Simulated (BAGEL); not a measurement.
**[Si5]2− ([Si5]2-) at 4 levels**

Wanted: a comparison of 4 runs (B3LYP/6-31G*, B3LYP/def2-SVPD, PBE0/def2-SVPD, RI-MP2/def2-SVPD) of [Si5]2− ([Si5]2-). 

The calculation is run with BAGEL 1.2.2.

2 further runs of the same task are left out: 2 that didn't finish.

## (1) The system as given

[Si5]2−: 5 atoms, total charge -2, spin state singlet. The shape is that of a GFN2-xTB optimisation.

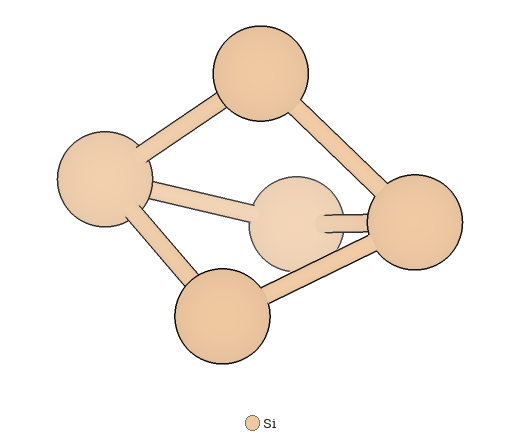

The structure, seen from a chosen angle (silicon light orange).

## (2) A single-point energy at B3LYP/6-31G(d) (density fitting with qzvpp-jkfit, spherical functions) (run 1)

File input.json:

```json
{ "bagel": [

{
  "title": "molecule",
  "basis": "6-31gs.json",
  "df_basis": "qzvpp-jkfit",
  "angstrom": "true",
  "geometry": [
    { "atom": "Si", "xyz": [      -0.144880,      -1.263480,       1.152230 ] },
    { "atom": "Si", "xyz": [      -1.094170,       0.740080,       0.655340 ] },
    { "atom": "Si", "xyz": [      -0.382610,      -0.927550,      -1.081820 ] },
    { "atom": "Si", "xyz": [       1.425260,       0.182130,       0.413740 ] },
    { "atom": "Si", "xyz": [       0.196390,       1.268810,      -1.139500 ] }
  ]
},

{
  "title": "ks",
  "xc_func": "b3lyp",
  "charge": -2
},

{
  "title": "print",
  "file": "orbitals.molden",
  "orbitals": "true"
}

]}
```

The basis set 6-31G* is read from a file made from the Basis Set Exchange's data (not shown).

Started as:

```sh
BAGEL_NUM_THREADS=1 BAGEL input.json > input.out
```

Standard output:

```text
* using 1 threads per process

  ===============================================================
  ===============================================================

  *** Geometry ***

  { "atom" : "Si", "xyz" : [     -0.273784,     -2.387631,      2.177399 ] },
  { "atom" : "Si", "xyz" : [     -2.067682,      1.398549,      1.238413 ] },
  { "atom" : "Si", "xyz" : [     -0.723028,     -1.752815,     -2.044344 ] },
  { "atom" : "Si", "xyz" : [      2.693351,      0.344176,      0.781855 ] },
  { "atom" : "Si", "xyz" : [      0.371123,      2.397703,     -2.153343 ] },

  Number of auxiliary basis functions:      640

  Since a DF basis is specified, we compute 2- and 3-index integrals:
    o Being stored without compression. Storage requirement is 0.041 GB

  Number of basis functions:       90
  Number of electrons      :       70

    * METHOD: MOLECULE                             0.43

  *** Kohn-Sham DFT ***

    * Removing 12381 points whose weight is below 1.00e-10
    * Grid points: 62149

  === Nuclear Repulsion ===
   425.9273082477

       - DIIS with orbital gradients will be used.

  === KS iteration (b3lyp / 6-31gs.json) ===
      0      -1422.06792344          0.11074014           0.42
      1      -1431.80448141          0.06469254           0.39
      2      -1433.37147695          0.09121533           0.39
      3      -1444.86968855          0.04404753           0.39
      4      -1445.91571295          0.03752964           0.39
      5      -1446.63310569          0.02787818           0.39
      6      -1446.93035324          0.02099138           0.39
      7      -1447.28216885          0.00841862           0.39
      8      -1447.36048329          0.00288812           0.39
      9      -1447.36344293          0.00235068           0.39
[... 13 lines of this table left out ...]
     23      -1447.36914588          0.00000004           0.39
     24      -1447.36914588          0.00000002           0.39
     25      -1447.36914588          0.00000002           0.39
     26      -1447.36914588          0.00000000           0.38
    * SCF iteration converged.

    * Permanent dipole moment:
           (   -0.021104,    -0.001953,    -0.005541) a.u.

    * METHOD: KS                                  10.82

    * METHOD: PRINT                                0.01

  ===============================================================
```

Wall time 12 s (1 thread of Arm Neoverse V2, shared host); peak memory 0.34 GiB.

## (3) The energy at B3LYP/def2-SVPD (density fitting with qzvpp-jkfit) (run 2)

File input.json:

```json
{ "bagel": [

{
  "title": "molecule",
  "basis": "def2-svpd.json",
  "df_basis": "qzvpp-jkfit",
  "angstrom": "true",
  "geometry": [
    { "atom": "Si", "xyz": [   -0.144880,   -1.263480,    1.152230 ] },
    { "atom": "Si", "xyz": [   -1.094170,    0.740080,    0.655340 ] },
    { "atom": "Si", "xyz": [   -0.382610,   -0.927550,   -1.081820 ] },
    { "atom": "Si", "xyz": [    1.425260,    0.182130,    0.413740 ] },
    { "atom": "Si", "xyz": [    0.196390,    1.268810,   -1.139500 ] }
  ]
},
{
  "title": "ks",
  "xc_func": "b3lyp",
  "charge": -2
},
{
  "title": "print",
  "file": "orbitals.molden",
  "orbitals": "true"
}

]}
```

The basis set def2-SVPD is read from a file made from the Basis Set Exchange's data (not shown).

Started as:

```sh
BAGEL_NUM_THREADS=1 BAGEL input.json > input.out
```

Standard output:

```text
* using 1 threads per process

  ===============================================================
  ===============================================================

  *** Geometry ***

  { "atom" : "Si", "xyz" : [     -0.273784,     -2.387631,      2.177399 ] },
  { "atom" : "Si", "xyz" : [     -2.067682,      1.398549,      1.238413 ] },
  { "atom" : "Si", "xyz" : [     -0.723028,     -1.752815,     -2.044344 ] },
  { "atom" : "Si", "xyz" : [      2.693351,      0.344176,      0.781855 ] },
  { "atom" : "Si", "xyz" : [      0.371123,      2.397703,     -2.153343 ] },

  Number of auxiliary basis functions:      640

  Since a DF basis is specified, we compute 2- and 3-index integrals:
    o Being stored without compression. Storage requirement is 0.074 GB

  Number of basis functions:      120
  Number of electrons      :       70

    * METHOD: MOLECULE                             0.42

  *** Kohn-Sham DFT ***

    * Removing 12381 points whose weight is below 1.00e-10
    * Grid points: 62149

  === Nuclear Repulsion ===
   425.9273082477

       - DIIS with orbital gradients will be used.

  === KS iteration (b3lyp / def2-svpd.json) ===
      0      -1422.95226234          0.09730675           0.57
      1      -1425.40254721          0.06064839           0.55
      2      -1432.15010782          0.07914203           0.55
      3      -1444.17849271          0.04403048           0.55
      4      -1444.54868283          0.04622891           0.55
      5      -1444.71115612          0.04433499           0.55
      6      -1444.70276521          0.04443892           0.55
      7      -1441.29669707          0.07295935           0.55
      8      -1446.57666792          0.02302127           0.56
      9      -1446.83881941          0.01464212           0.56
     10      -1446.99370023          0.00489292           0.56
     11      -1447.00454073          0.00399482           0.55
     12      -1447.01747662          0.00141576           0.55
     13      -1447.01923760          0.00032209           0.55
     14      -1447.01934258          0.00004868           0.55
     15      -1447.01934525          0.00001117           0.55
     16      -1447.01934506          0.00001960           0.55
     17      -1447.01934534          0.00000618           0.55
     18      -1447.01934537          0.00000285           0.54
     19      -1447.01934538          0.00000051           0.54
     20      -1447.01934538          0.00000030           0.54
     21      -1447.01934538          0.00000015           0.54
     22      -1447.01934538          0.00000005           0.54
     23      -1447.01934538          0.00000002           0.55
     24      -1447.01934538          0.00000002           0.56
     25      -1447.01934538          0.00000001           0.55
    * SCF iteration converged.

    * Permanent dipole moment:
           (   -0.029698,    -0.002873,    -0.007760) a.u.

    * METHOD: KS                                  14.59

    * METHOD: PRINT                                0.02

  ===============================================================
```

Run time: 15 s. Hardware: 1 thread of Arm Neoverse V2, shared host; peak memory 0.44 GiB.

Run 3 isn't shown in full; the table further down has it.

## (4) The energy at RI-MP2/def2-SVPD (density fitting with qzvpp-jkfit) (run 4)

File mp2.json:

```json
{ "bagel" : [

{
  "title" : "molecule",
  "basis" : "def2-svpd.json",
  "df_basis" : "qzvpp-jkfit",
  "angstrom" : true,
  "geometry" : [
    { "atom" : "Si", "xyz" : [      -0.144880,      -1.263480,       1.152230 ] },
    { "atom" : "Si", "xyz" : [      -1.094170,       0.740080,       0.655340 ] },
    { "atom" : "Si", "xyz" : [      -0.382610,      -0.927550,      -1.081820 ] },
    { "atom" : "Si", "xyz" : [       1.425260,       0.182130,       0.413740 ] },
    { "atom" : "Si", "xyz" : [       0.196390,       1.268810,      -1.139500 ] }
  ]
},

{ "title" : "hf", "charge" : -2 },

{ "title" : "mp2", "charge" : -2, "ncore" : 25 }

]}
```

The basis set def2-SVPD is read from a file made from the Basis Set Exchange's data (not shown).

Started as:

```sh
BAGEL_NUM_THREADS=1 BAGEL mp2.json > mp2.out
```

Standard output:

```text
* using 1 threads per process

  ===============================================================
  ===============================================================

  *** Geometry ***

  { "atom" : "Si", "xyz" : [     -0.273784,     -2.387631,      2.177399 ] },
  { "atom" : "Si", "xyz" : [     -2.067682,      1.398549,      1.238413 ] },
  { "atom" : "Si", "xyz" : [     -0.723028,     -1.752815,     -2.044344 ] },
  { "atom" : "Si", "xyz" : [      2.693351,      0.344176,      0.781855 ] },
  { "atom" : "Si", "xyz" : [      0.371123,      2.397703,     -2.153343 ] },

  Number of auxiliary basis functions:      640

  Since a DF basis is specified, we compute 2- and 3-index integrals:
    o Being stored without compression. Storage requirement is 0.074 GB

  Number of basis functions:      120
  Number of electrons      :       70

    * METHOD: MOLECULE                             0.42

  *** RHF ***

  === Nuclear Repulsion ===
   425.9273082477

      * DIIS with orbital gradients will be used.

  === RHF iteration (def2-svpd.json) ===
      0      -1443.94821251          0.00652699           0.26
      1      -1444.01098039          0.00614298           0.26
      2      -1444.03841687          0.00117127           0.25
      3      -1444.04247161          0.00036789           0.25
      4      -1444.04298253          0.00026056           0.25
      5      -1444.04315214          0.00010611           0.26
      6      -1444.04319393          0.00003785           0.26
      7      -1444.04319835          0.00001420           0.26
      8      -1444.04319882          0.00000705           0.25
      9      -1444.04319896          0.00000252           0.25
     10      -1444.04319897          0.00000130           0.25
     11      -1444.04319898          0.00000091           0.25
     12      -1444.04319898          0.00000021           0.25
     13      -1444.04319898          0.00000010           0.25
     14      -1444.04319898          0.00000006           0.25
     15      -1444.04319898          0.00000002           0.25
     16      -1444.04319898          0.00000001           0.25
    * SCF iteration converged.

    * Permanent dipole moment:
           (   -0.042171,    -0.004306,    -0.010794) a.u.

    * METHOD: HF                                   4.70

  *** RHF ***

  === Nuclear Repulsion ===
   425.9273082477

      * DIIS with orbital gradients will be used.

  === RHF iteration (def2-svpd.json) ===
      0      -1444.04319898          0.00000001           0.25
    * SCF iteration converged.

    * Permanent dipole moment:
           (   -0.042168,    -0.004305,    -0.010793) a.u.

  === DF-MP2 calculation ===

    * freezing 25 orbitals
    * 3-index integral transformation done
    * assembly done

      MP2 correlation energy:   -0.5259010985      0.08

      MP2 total energy:       -1444.5691000750

    * METHOD: MP2                                  0.59

  ===============================================================
```

It took 6 s on 1 thread of Arm Neoverse V2, shared host; peak memory 0.24 GiB.

## (5) All runs side by side

| run | level | frozen core orbitals | energy (Eh) | HOMO energy (eV) | LUMO energy (eV) | HOMO–LUMO gap (eV) | wall time |
| --- | --- | --- | --- | --- | --- | --- | --- |
| 1 | B3LYP/6-31G* (density fitting with qzvpp-jkfit, spherical functions) | – | -1447.369146 | 3.89 | 7.10 | 3.21 | 12 s |
| 2 | B3LYP/def2-SVPD (density fitting with qzvpp-jkfit) | – | -1447.019345 | 3.48 | 6.51 | 3.03 | 15 s |
| 3 | PBE0/def2-SVPD (density fitting with qzvpp-jkfit) | – | -1446.367687 | 3.27 | 6.61 | 3.34 | 15 s |
| 4 | RI-MP2/def2-SVPD (density fitting with qzvpp-jkfit) | 25 | -1444.569100 | – | – | – | 6 s |

## (6) Outcome

| quantity | value |
| --- | --- |
| run 4: total energy | -1444.56910 Eh |
| run 4: correlation energy (25 core orbitals frozen) | -525.9 mEh |

What this shows: Over runs 1, 2, 3 the HOMO–LUMO gap runs from 3.03 eV (B3LYP/def2-SVPD) to 3.34 eV (PBE0/def2-SVPD). The empty levels of an anion lie above zero and hang on the basis. Totals of different functionals can't be ranked against each other. In runs 1, 2, 3 the HOMO lies above zero, so the outermost electron may be held by the basis alone. All runs together took 48 s, the longest 15 s.
